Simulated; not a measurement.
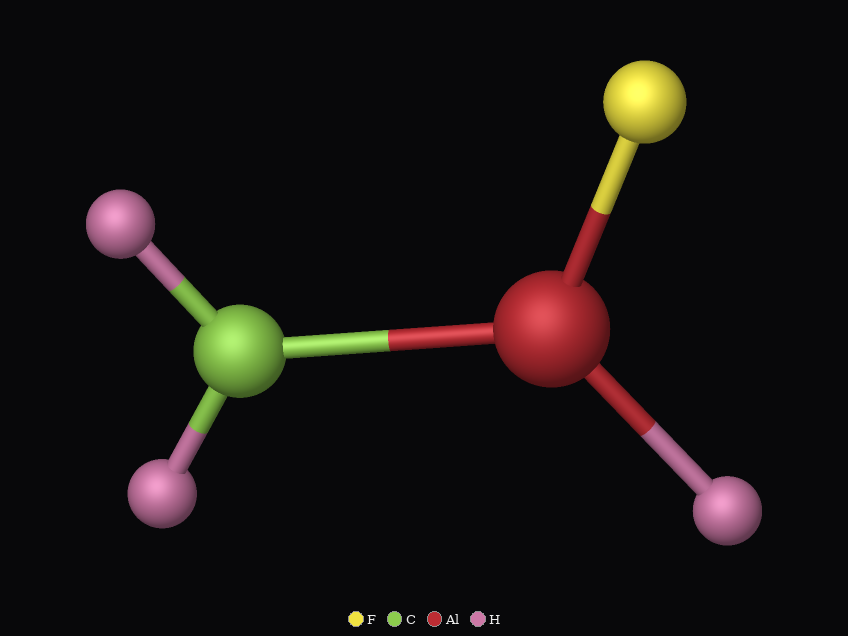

Every bond is drawn as one stick, whatever its order.

The species is neutral and a spin doublet.

> What is the molecular formula?

CH3AlF, 6 atoms: 1 carbon, 3 hydrogen, 1 aluminium and 1 fluorine.

> Which point group does it belong to?

Cs.

More results for the same structure follow; atom numbers are the same in all pictures, views and colours differ. The computed structure is the end point of a PBE0-D4/def2-TZVP optimisation. No frequency run is at hand to confirm it as a minimum.

## Geometry

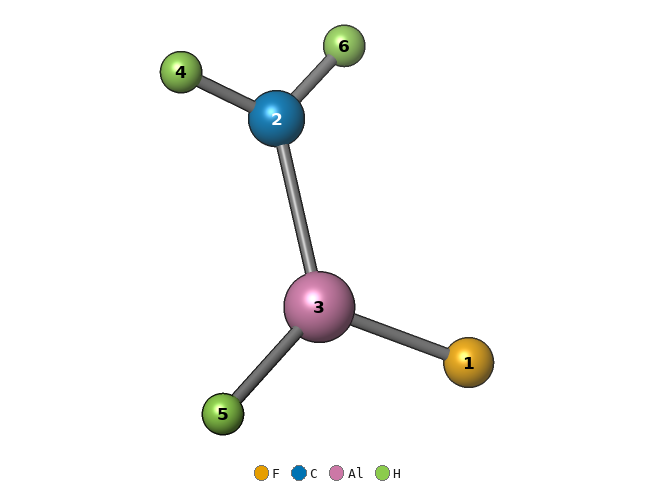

The atoms are numbered. No frequency run is at hand to confirm it as a minimum.

Estimate the angles Al3–C2–H4, Al3–C2–H6, H4–C2–H6, F1–Al3–C2, F1–Al3–H5, C2–Al3–H5.

```csv
angle,degrees
Al3–C2–H4,123.5
Al3–C2–H6,124.1
H4–C2–H6,112.4
F1–Al3–C2,117.8
F1–Al3–H5,117.2
C2–Al3–H5,125.0
```

## Electronic properties

No frequency run is at hand to confirm it as a minimum. Properties computed with UKS PBE0-D4/def2-TZVPP.

What does the calculation give?

- HOMO energy (Kohn–Sham orbital): −7.52 eV
- ⟨S²⟩ of the determinant: 0.754

## Charges

The questions are on Mulliken charges. No frequency run is at hand to confirm it as a minimum. Method: UKS PBE0-D4/def2-TZVP.

> Which atom carries the highest charge (most positive or least negative)?

Al3 (0.60 e).

> And the lowest?

C2 (−0.47 e).

List the Mulliken charges.

| atom | value (e) |
| --- | --- |
| F1 | −0.36 |
| C2 | −0.47 |
| Al3 | 0.60 |
| H4 | 0.15 |
| H5 | −0.09 |
| H6 | 0.16 |

## Dipole moment

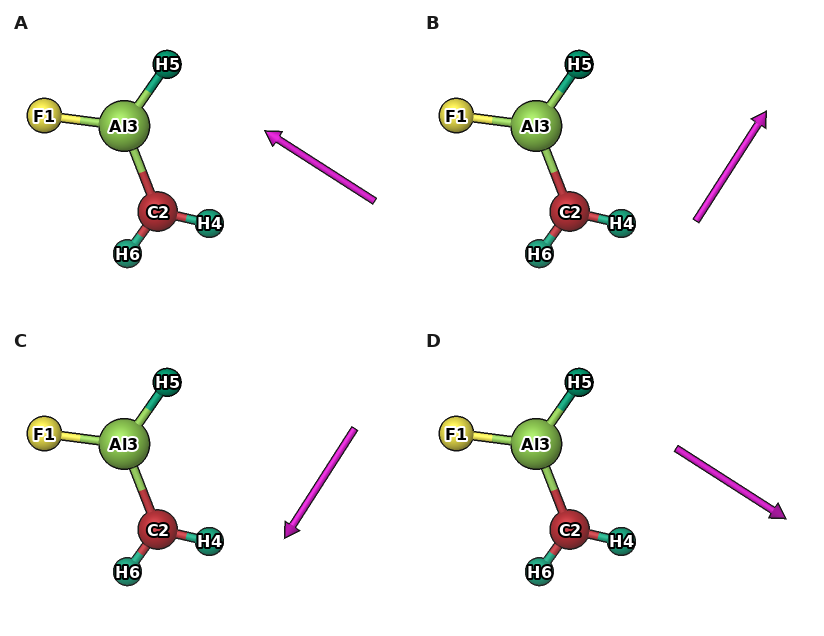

The same molecule four times, each with an arrow. No frequency run is at hand to confirm it as a minimum. Method: UKS PBE0-D4/def2-TZVP.

> Which arrow points along the dipole moment, from the negative to the positive end?

D. The dipole moment is 1.92 D; it points from the side of F1 to the side of H4 (the outermost atoms at the two ends).

Mulliken values depend strongly on the basis set and can even reverse the polarity of a bond.

Wall time of the runs with 6 atoms in the input: PBE0-D4/def2-TZVPP, 2 s; PBE0-D4/def2-TZVP, 9 s. They ran on 2 threads of Intel Xeon Platinum 8488C. Launch command: `dft run in.yaml --threads 2 --pin off --events-out ev --progress --plain --max-ram 4352MiB`. The times give a sense of scale, and aren't a controlled comparison. The hosts were shared, so the times are rough. The program was a development build.
